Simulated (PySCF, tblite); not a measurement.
# C₁₂H₉Br: excited states

What do calculations give for the excited states of C₁₂H₉Br (`BrC1=CC=CC1=C1C=CC=CC=C1`)?

Programs: tblite 0.8.0 and PySCF 2.14.0, with routines of our own; each step states its level. All values are computed. Atoms count from 0.

## (1) The system as given

22 atoms, charge 0, multiplicity 1; geometry from: force field or distance geometry start.

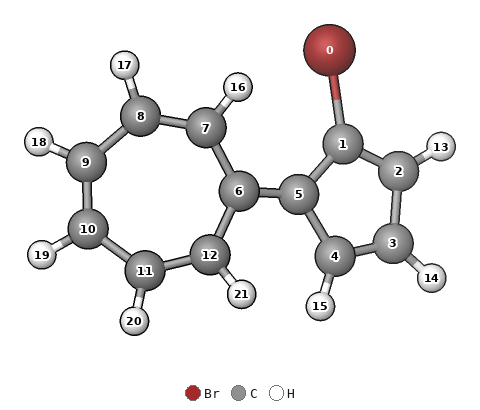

The starting geometry (bromine red, carbon grey, hydrogen white).

## (2) Relaxing the molecule with GFN2-xTB

The job: settings as JSON, then the geometry in Å.

```
{"job": {"kind": "relax", "xc": "GFN2-xTB", "basis": "xTB"}, "charge": 0, "multiplicity": 1}
Br    -2.039600    -2.635700     1.241500
C     -2.227100    -1.053900     0.181400
C     -3.360300    -0.773900    -0.447700
C     -3.172900     0.495500    -1.165900
C     -1.945100     0.930100    -0.932600
C     -1.244600    -0.018300    -0.065700
C     -0.004100     0.143000     0.345600
C      0.626800    -0.826400     1.234200
C      1.926800    -1.170500     1.251900
C      3.028700    -0.673300     0.432700
C      3.058400     0.461600    -0.292100
C      1.987200     1.473300    -0.422400
C      0.671000     1.348100    -0.142700
H     -4.276400    -1.359200    -0.453500
H     -3.944100     0.966000    -1.757900
H     -1.585200     1.854900    -1.359500
H     -0.026100    -1.300600     1.925300
H      2.219100    -1.925500     1.981400
H      3.936800    -1.271800     0.389600
H      3.987000     0.661700    -0.832800
H      2.273000     2.462100    -0.780000
H      0.100200     2.232200    -0.331700
```

Started as:

```
$ OMP_NUM_THREADS=1 python excited_run.py task.json out
```

One launch serves the whole session: the jobs run in the order shown.

Output:

```text
step      E/eV     max force
  0    -931.93600    2.788
  1    -932.11551    1.683
  2    -932.19378    0.589
  3    -932.24318    0.531
  4    -932.27234    0.431
  5    -932.29172    0.292
  6    -932.30078    0.205
  7    -932.30746    0.215
  8    -932.31475    0.218
  9    -932.32084    0.182
 10    -932.32410    0.134
 11    -932.32605    0.114
 12    -932.32805    0.105
 13    -932.33059    0.108
 14    -932.33269    0.091
 15    -932.33386    0.072
 16    -932.33449    0.050
 17    -932.33493    0.038
 18    -932.33525    0.039
 19    -932.33548    0.043
 20    -932.33576    0.049
 21    -932.33613    0.050
 22    -932.33653    0.049
 23    -932.33683    0.040
 24    -932.33704    0.031
 25    -932.33721    0.032
 26    -932.33737    0.028
 27    -932.33754    0.031
 28    -932.33771    0.032
 29    -932.33790    0.032
 30    -932.33811    0.033
 31    -932.33830    0.036
 32    -932.33848    0.036
 33    -932.33867    0.037
 34    -932.33885    0.030
 35    -932.33900    0.033
 36    -932.33911    0.029
 37    -932.33922    0.024
 38    -932.33935    0.027
 39    -932.33952    0.035
 40    -932.33970    0.039
 41    -932.33986    0.031
 42    -932.33999    0.025
 43    -932.34011    0.028
 44    -932.34026    0.030
 45    -932.34042    0.032
 46    -932.34057    0.026
 47    -932.34070    0.028
 48    -932.34082    0.025
 49    -932.34093    0.024
 50    -932.34103    0.026
 51    -932.34114    0.025
 52    -932.34124    0.022
 53    -932.34133    0.021
 54    -932.34141    0.027
 55    -932.34149    0.028
 56    -932.34160    0.027
 57    -932.34174    0.032
 58    -932.34192    0.038
 59    -932.34212    0.046
 60    -932.34236    0.046
 61    -932.34265    0.042
 62    -932.34300    0.054
 63    -932.34343    0.060
 64    -932.34392    0.063
 65    -932.34444    0.048
 66    -932.34484    0.058
 67    -932.34508    0.047
 68    -932.34520    0.031
 69    -932.34529    0.022
 70    -932.34538    0.023
 71    -932.34546    0.024
 72    -932.34552    0.016
 73    -932.34554    0.011
 74    -932.34556    0.009
```

Relaxation path: (not every step is listed)

| step | energy from step 0 (eV) | largest force (eV/Å) |
| --- | --- | --- |
| 0 | 0.0000 | 2.7884 |
| 1 | -0.1795 | 1.6834 |
| 2 | -0.2578 | 0.5893 |
| 3 | -0.3072 | 0.5306 |
| 4 | -0.3363 | 0.4312 |
| 5 | -0.3557 | 0.2919 |
| 6 | -0.3648 | 0.2046 |
| 7 | -0.3715 | 0.2149 |
| 8 | -0.3787 | 0.2179 |
| 14 | -0.3967 | 0.0907 |
| 20 | -0.3998 | 0.0490 |
| 26 | -0.4014 | 0.0282 |
| 32 | -0.4025 | 0.0359 |
| 38 | -0.4033 | 0.0271 |
| 44 | -0.4043 | 0.0300 |
| 50 | -0.4050 | 0.0257 |
| 56 | -0.4056 | 0.0268 |
| 62 | -0.4070 | 0.0538 |
| 68 | -0.4092 | 0.0307 |
| 69 | -0.4093 | 0.0223 |
| 70 | -0.4094 | 0.0232 |
| 71 | -0.4095 | 0.0238 |
| 72 | -0.4095 | 0.0162 |
| 73 | -0.4095 | 0.0114 |
| 74 | -0.4096 | 0.0095 |

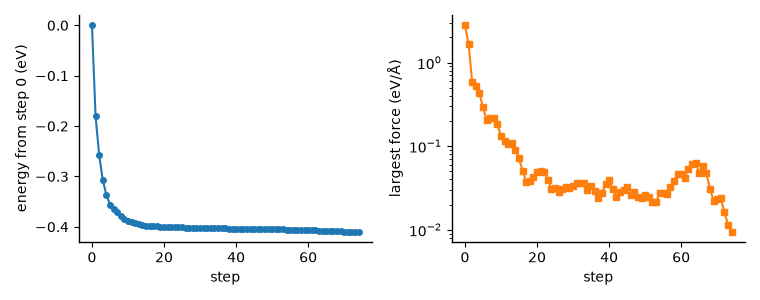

Energy and force, step by step.

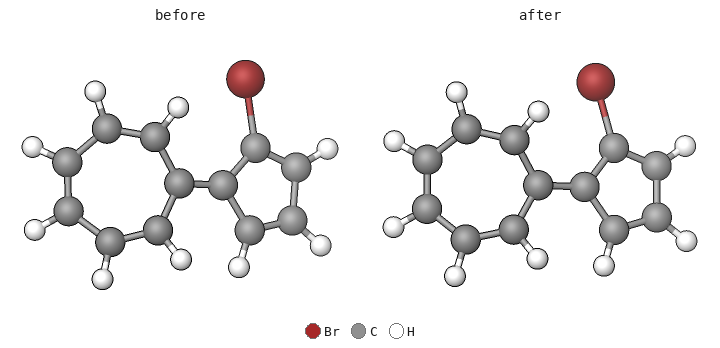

The geometry before (left) and after (right).

Distances of close pairs at the start and the end, largest changes first:

| bond | before (Å) | after (Å) | change (Å) |
| --- | --- | --- | --- |
| C5–C6 | 1.317 | 1.376 | +0.059 |
| C10–C11 | 1.479 | 1.426 | -0.053 |
| C2–C3 | 1.470 | 1.434 | -0.036 |
| C8–C9 | 1.460 | 1.425 | -0.035 |
| C3–C4 | 1.323 | 1.354 | +0.031 |
| C1–C2 | 1.326 | 1.356 | +0.030 |
| C6–C12 | 1.465 | 1.444 | -0.021 |
| C7–H16 | 1.062 | 1.081 | +0.019 |

The final coordinates are the input of the step that follows.

## (3) Vibrational analysis with GFN2-xTB

The job: settings as JSON, then the geometry in Å.

```
{"job": {"kind": "ir", "xc": "GFN2-xTB", "basis": "xTB"}, "charge": 0, "multiplicity": 1}
Br    -1.810191    -2.735631     0.929868
C     -2.204423    -1.075244     0.106759
C     -3.391838    -0.824631    -0.498017
C     -3.312394     0.473818    -1.101654
C     -2.075909     0.982782    -0.888165
C     -1.303083     0.044724    -0.100699
C      0.010344     0.190139     0.283284
C      0.637950    -0.690919     1.239280
C      1.927978    -1.083950     1.305023
C      3.003452    -0.725804     0.441035
C      3.077403     0.391508    -0.319450
C      2.092018     1.418015    -0.413344
C      0.769149     1.338541    -0.154391
H     -4.243287    -1.478636    -0.527368
H     -4.117700     0.941977    -1.636617
H     -1.725645     1.941283    -1.219518
H     -0.027343    -1.084271     1.995721
H      2.179743    -1.797349     2.079741
H      3.867979    -1.376287     0.473630
H      3.996458     0.577382    -0.860502
H      2.455750     2.361994    -0.801300
H      0.183178     2.229944    -0.334164
```

Output:

```text
mode    cm-1     km/mol
  1      29.2      0.13
  2      49.7      1.39
  3     114.7      0.71
  4     140.0      3.48
  5     192.4      0.43
  6     219.3      0.17
  7     271.4      2.07
  8     286.7      0.06
  9     324.3      2.39
 10     366.1      1.45
 11     413.3      0.34
 12     468.6      2.26
 13     517.8     12.68
 14     526.6      0.44
 15     539.7      1.24
 16     552.7      0.70
 17     609.0      0.22
 18     734.5     25.21
 19     769.9     13.90
 20     791.7      5.73
 21     798.8      9.10
 22     818.5      4.62
 23     821.6      3.05
 24     840.1     71.57
 25     843.0      5.92
 26     846.2      0.56
 27     901.2     17.84
 28     922.0      1.59
 29     928.9      1.02
 30     938.4      0.44
 31     990.5      2.48
 32    1035.7      0.82
 33    1052.3      1.71
 34    1101.3     40.30
 35    1116.2     15.92
 36    1162.6      9.03
 37    1224.4      4.65
 38    1238.1      3.12
 39    1254.8      8.17
 40    1259.0      7.23
 41    1294.4      6.66
 42    1334.8     62.52
 43    1352.4      0.86
 44    1381.8      5.08
 45    1430.5      0.39
 46    1477.0    355.30
 47    1547.8    240.26
 48    1561.9     63.26
 49    1566.5     53.62
 50    1595.8      1.58
 51    1637.3     21.70
 52    3045.6      8.57
 53    3052.0      1.17
 54    3056.6     20.21
 55    3066.6     39.66
 56    3069.9     36.44
 57    3074.0      8.29
 58    3136.0     16.84
 59    3147.4     43.90
 60    3154.4     49.85
```

The strongest bands and the atoms that carry them (share of the mass-weighted mode):

| cm⁻¹ | km/mol | atoms |
| --- | --- | --- |
| 840 | 71.6 | H19 14 %, C7 12 %, H18 12 %, C9 12 % |
| 1335 | 62.5 | C3 29 %, C2 17 %, H15 13 %, C4 12 % |
| 1477 | 355.3 | C1 29 %, C2 22 %, C4 21 %, C3 14 % |
| 1548 | 240.3 | C10 22 %, C9 21 % |
| 1562 | 63.3 | C5 41 %, C6 21 % |
| 1566 | 53.6 | C3 31 %, C4 22 %, C2 12 %, C1 11 % |
| 3147 | 43.9 | H13 64 %, H15 28 % |
| 3154 | 49.9 | H15 45 %, H14 28 %, H13 19 % |

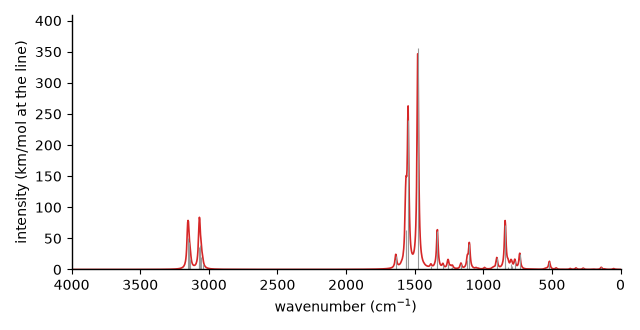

The infrared spectrum from these modes, unscaled. Lines are broadened to a width of 14 cm⁻¹ (Lorentzian).

## (4) Excited states: TDA B3LYP/def2-SVP

Settings changed since step 3:

```diff
@@ -1,2 +1,2 @@
-{"job": {"kind": "ir", "xc": "GFN2-xTB", "basis": "xTB"}, "charge": 0, "multiplicity": 1}
+{"job": {"kind": "states", "xc": "B3LYP", "basis": "def2-SVP", "tda": true, "soc": true, "nstates": 6, "ntriplets": 6, "nquad": 4}, "charge": 0, "multiplicity": 1}
 Br    -1.810191    -2.735631     0.929868
```

Level: TDA B3LYP/def2-SVP excited states, vertical, gas phase, spin-orbit mean-field couplings.

Output:

```text
coarse grid: 91744 points
cycle   1  E = -3036.0668960527  dE =  1.233e+00  |g| = 4.997e-01  |ddm| = 6.167e+00
cycle   2  E = -3035.9533583678  dE =  1.135e-01  |g| = 7.914e-01  |ddm| = 1.750e+00
cycle   3  E = -3036.1250444381  dE = -1.717e-01  |g| = 2.268e-01  |ddm| = 1.311e+00
cycle   4  E = -3036.1405192098  dE = -1.547e-02  |g| = 5.860e-02  |ddm| = 3.910e-01
cycle   5  E = -3036.1413047274  dE = -7.855e-04  |g| = 3.003e-02  |ddm| = 1.212e-01
cycle   6  E = -3036.1415362012  dE = -2.315e-04  |g| = 7.964e-03  |ddm| = 4.650e-02
cycle   7  E = -3036.1415522384  dE = -1.604e-05  |g| = 2.278e-03  |ddm| = 1.329e-02
cycle   8  E = -3036.1415533331  dE = -1.095e-06  |g| = 5.954e-04  |ddm| = 3.021e-03
final grid: 195920 points
cycle   9  E = -3036.1415015095  dE =  1.505e-07  |g| = 1.141e-03  |ddm| = 5.855e-03
cycle  10  E = -3036.1415003128  dE =  1.197e-06  |g| = 2.325e-03  |ddm| = 4.352e-03
cycle  11  E = -3036.1415018736  dE = -1.561e-06  |g| = 2.195e-04  |ddm| = 2.962e-03
cycle  12  E = -3036.1415018868  dE = -1.321e-08  |g| = 2.781e-05  |ddm| = 2.843e-04
cycle  13  E = -3036.1415018870  dE = -1.783e-10  |g| = 1.062e-05  |ddm| = 5.195e-05
converged SCF energy = -3036.1415018870

Singlet excitations
state   eV       nm        f     d(h-e)  d(exc)  Lambda  PR(NTO)  |dmu|/D   mu/D   main configurations
  1   2.5196   492.1   0.01268   2.342   4.012   0.554   1.018    4.687    1.231   H->L 0.98
  2   2.7703   447.5   0.00033   4.110   5.034   0.132   1.024    7.912    4.430   H->L+1 0.99
  3   3.1067   399.1   0.01482   2.401   4.086   0.611   1.021    4.732    1.799   H-1->L+1 0.95
  4   3.7460   331.0   0.65661   0.539   3.855   0.726   1.287    1.098    4.195   H-1->L 0.77
  5   4.2124   294.3   0.03429   2.412   4.161   0.463   1.027                     H-2->L 0.92
  6   4.6885   264.4   0.23645   3.678   4.830   0.408   1.185                     H-2->L+1 0.88

Triplet excitations (Tamm-Dancoff)
state   eV     d(h-e)  d(exc)  Lambda  PR(NTO)   main configurations
  1   1.7892   1.732   3.647   0.554   1.019   H->L 0.96
  2   2.0229   0.301   3.633   0.789   1.023   H-1->L 0.98
  3   2.2961   1.345   3.548   0.603   1.047   H-1->L+1 0.92
  4   2.7650   4.176   5.053   0.128   1.001   H->L+1 0.99
  5   3.8800   1.142   3.679   0.501   1.268   H-2->L 0.68, H-4->L+1 0.08
  6   4.0524   0.959   3.420   0.557   1.271   H-4->L+1 0.37, H-2->L+1 0.35, H-2->L 0.19
S1 - T1 = 0.7304 eV

Spin-orbit couplings |<S|Hso|T>| (cm-1)
             T1       T2       T3       T4       T5       T6
S0        9.790    5.560    6.644   60.998  115.861   86.321
S1        2.988   20.380   11.171   21.470  298.697  176.082
S2        8.355    3.226   31.805    4.963   65.618  178.606
S3        5.737   10.646    0.586   17.855   10.193    0.788
S4       92.513    6.778   33.694   89.573   38.722    2.850
S5      374.431    0.606    3.636   63.574  103.328   11.402
S6       33.380    9.311   51.274  427.277   39.144   95.752
T1 sublevels (cm-1): 0.000 2.301 2.302   radiative rates (1/s): 229 0.39 13.9
```

Wall time 89 s (1 thread of Arm Neoverse V2, shared host); peak memory 1 GiB.

From this job:

| quantity | value |
| --- | --- |
| S1 less T1 | 0.73 eV |

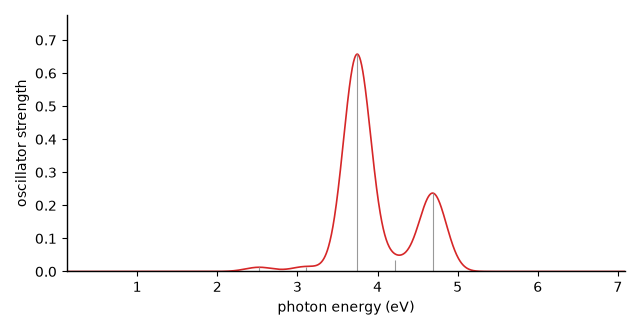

Absorption lines of the singlets. Lines are broadened to a width of 0.40 eV (Gaussian).

## (5) Outcome

| quantity | value |
| --- | --- |
| strongest single infrared mode (GFN2-xTB) | 1477 cm⁻¹, 355 km/mol |
| zero-point energy (GFN2-xTB) | 102.9 kcal/mol |
| S1 less T1 (step 4, TDA B3LYP/def2-SVP) | 0.73 eV |

In words: No mode is imaginary among the 60: a minimum at this level. The strongest single mode, at 1477 cm⁻¹, moves mainly C1, C2 and C4. GFN2-xTB is a fitted tight-binding method: band positions and strengths are rough. Its intensities can rank the bands wrongly. Scalar relativity is left out for the heavy atoms. In step 4 hole and electron of S1 lie 2.3 Å apart, a charge-transfer state, which a functional without long-range exact exchange places too low; S1, its gap to T1 and the count of triplets below it are unsure. In step 4, the number of triplets below S1 is 3, and the largest singlet-triplet spin-orbit coupling is S6–T4, 427.28 cm⁻¹.
